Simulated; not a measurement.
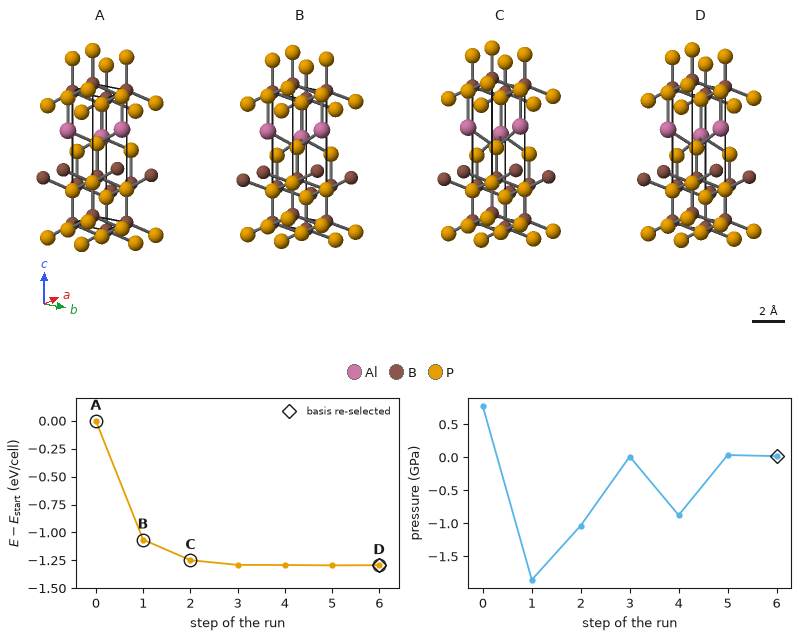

Frames of a relaxation of a crystal of AlB$_{2}$P$_{3}$ (a generated structure, set up in P3m1) (coarse preliminary run), marked on the history of the run. A ball-and-stick model of the cell of the calculation, seen from a free direction.

The calculation used an electronic-structure code, DFT PBE, scalar-relativistic, plane waves, PAW.

Input
```yaml
crystal:
  lattice:
    - [3.50261499, 0.0, 0.0]
    - [-1.7513075, 3.03335356, 0.0]
    - [0.0, 0.0, 8.57961949]
  atoms:
    - { symbol: Al, position: [0.33333333, 0.66666667, 0.66666667] }
    - { symbol: B, position: [0.0, 0.0, 0.0] }
    - { symbol: B, position: [0.66666667, 0.33333333, 0.33333333] }
    - { symbol: P, position: [0.0, 0.0, 0.25] }
    - { symbol: P, position: [0.66666667, 0.33333333, 0.58333333] }
    - { symbol: P, position: [0.33333333, 0.66666667, 0.91666667] }
basis:
  ecutwfc: 420
kpoints:
  mp_grid: { grid: [6, 6, 2] }
hamiltonian:
  xc: pbe
scf:
  occupations: { method: gaussian, width: 0.1 }
  lower_state_search: "off"
output:
  forces: true
  stress: true
  eigenvalues: true
relax:
  adjacent_minimum: "off"
  f_tol: 0.04
  max_steps: 70
  cell: { stress_tol: 0.4 }
```

Command:
```bash
dft run input.yaml --threads 1 --pin off --max-ram 2560MiB --backend cpu --events-out ev --progress --plain --runs-dir out
```

Q: What happens along the run?

A: The atom that moves furthest relative to the cell is P5 (0.31 Å along −c). By element the largest moves are P 0.31 Å, B 0.17 Å, Al 0.04 Å. Cell: a = b 3.503 → 3.417 Å (−2.4 %), c 8.580 → 8.643 Å (+0.7 %). Volume −4.1 %. Near-neighbour distances that change, for instance: Al1–P6 2.145 → 2.386 Å, B2–P4 2.145 → 1.971 Å, B3–P5 2.145 → 1.975 Å, Al1–P5 2.145 → 2.243 Å. Bond angles that change, for instance: Al1–P5–Al1 109.5° → 99.2°, P5–Al1–P5 109.5° → 99.2°, P5–Al1–P6 109.5° → 118.4°. The space group stays P3m1 (No. 156). The energy falls by 1.293 eV per cell of the calculation in 5 accepted moves (6 points after the start). Largest force component: 4.5 eV/Å at the start, 0.021 eV/Å at the end. The pressure goes from 0.77 to 0.02 GPa. At 1 point the geometry stayed and the basis and grid were re-selected for the new cell (energy shift of 1.3 meV per cell of the calculation at most each time). Energy changes below include the shifts from bases selected anew. From step 0 to 1: P6 moves most (0.20 Å), volume −1.6 %, energy −1.064 eV per cell of the calculation. From step 1 to 2: P5 moves most (0.17 Å), volume −3.1 %, energy −0.184 eV per cell of the calculation. From step 2 to 6: Al1 moves most (0.06 Å), volume +0.5 %, energy −45.2 meV per cell of the calculation.

```tsv
step	E − E(0), meV/atom	largest force component, eV/Å	pressure, GPa	volume, Å³/atom	note
0	0.00	4.4522	0.77	15.193	
1	-177.35	1.5175	-1.85	14.957	
2	-208.03	0.9034	-1.03	14.494	
3	-215.08	0.2077	0.01	14.522	
4	-215.26	0.0822	-0.87	14.689	
5	-215.77	0.0213	0.04	14.568	
6	-215.56	0.0212	0.02	14.568	same geometry, new basis
```

The PBE cell relaxation behind this (6 atoms in its input) took 40 s on one thread of Intel Xeon at 2.5 GHz (Skylake/Cascade Lake), with a peak memory of 0.34 GiB. The host was shared, and the program was a development build.
